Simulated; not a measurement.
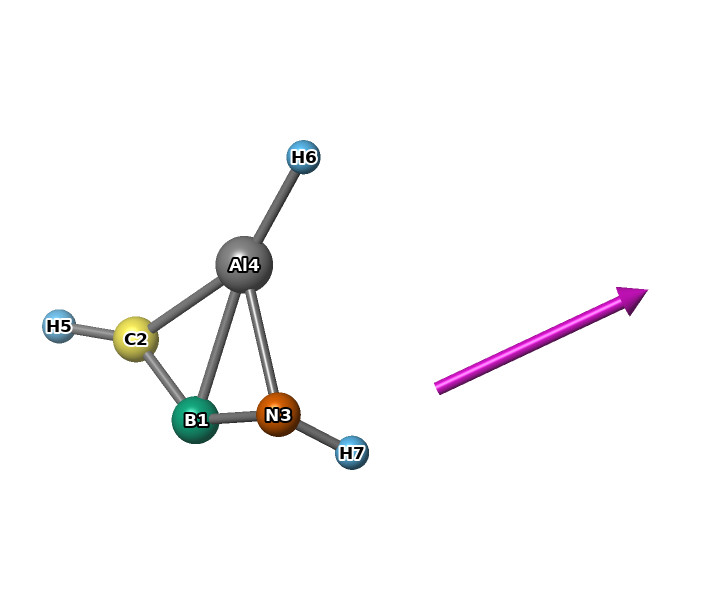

The arrow beside the molecule shows the direction of the dipole moment, from the negative to the positive end (its length means nothing). The computed structure is the end point of a PBE-D4/def2-SVP optimisation. No frequency run is at hand to confirm it as a minimum. Method: RKS PBE-D4/def2-SVP.

Estimate the dipole moment.

Answer. 1.50 D; it points from the side of H5 to the side of H6 (the outermost atoms at the two ends).

Cost: the run behind this (7 atoms in its input) took 22 s on 2 threads of Arm Neoverse V2. The host was shared, so the time is rough. The program was a development build.
